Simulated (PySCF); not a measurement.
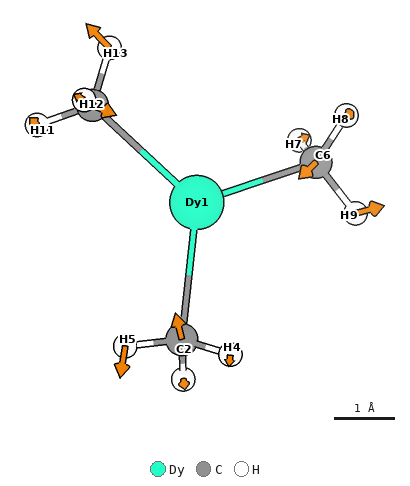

A relaxation of C₃H₉Dy. The starting structure is drawn; orange arrows show the displacements, magnified 10 times. The two geometries are superimposed by the best rigid fit.

Style: ball-and-stick. Shown at a tilt.

Method: RKS PBE, Dy lcecp-1-SVP with ECP55, C def2-SVP, H def2-SVP; non-relativistic Hamiltonian with scalar-relativistic core potentials; density fitting in PySCF 2.14.0.

Input
```
mol = gto.M(atom='''
Dy     0.00000    -0.00000     0.00000
C      2.43910    -0.00000     0.00000
H      2.80240     0.51384    -0.89000
H      2.80240     0.51384     0.89000
H      2.80240    -1.02769     0.00000
C     -1.21955     2.11233     0.00000
H     -1.84620     2.17003    -0.89000
H     -1.84620     2.17003     0.89000
H     -0.51119     2.94080     0.00000
C     -1.21955    -2.11233     0.00000
H     -0.95620    -2.68387    -0.89000
H     -0.95620    -2.68387     0.89000
H     -2.29121    -1.91310     0.00000''',
    basis={'Dy': 'lcecp-1-SVP', 'C': 'def2-SVP', 'H': 'def2-SVP'},
    ecp={'Dy': 'lcecp-1-SVP'},
    charge=0, spin=0)
mf = dft.RKS(mol, xc='PBE')
mf.grids.atom_grid = (50, 194)  # f atoms: at least (60, 302), unpruned
mf = mf.density_fit()  # Dy AutoAux, C def2-universal-JKFIT, H def2-universal-JKFIT
mf.conv_tol = 1e-08; mf.max_cycle = 55
mf.kernel(dm0)
# quasi-Newton relaxation in Cartesian coordinates to a largest gradient under 0.00045 Eh/bohr, steps kept in the point group
```

Launched with:
```bash
OMP_NUM_THREADS=2 python run.py
```

> Describe the change and its energy.

After 9 geometry steps the energy has fallen by 4.31 kcal/mol. The largest force component goes from 1.7 to 0.0096 eV/Å. The largest moves after the best rigid fit, 0.060 Å, are those of H5, H9 and H13. By element the largest moves are H 0.060 Å, C 0.049 Å. Dy stays in place. Near-neighbour distances that change, for instance: Dy1–C10 2.439 → 2.394 Å, C10–H11 1.090 → 1.118 Å. Among the angles between lasting bonds that change: Dy1–C10–H13 109.5° → 115.2°, H11–C10–H12 109.5° → 104.4°, H11–C10–H13 109.5° → 105.8°.

Timing: the PySCF run behind this (13 atoms in its input) took 57 s of wall time on 2 threads of Arm Neoverse V1. The host was shared, so the time is rough.
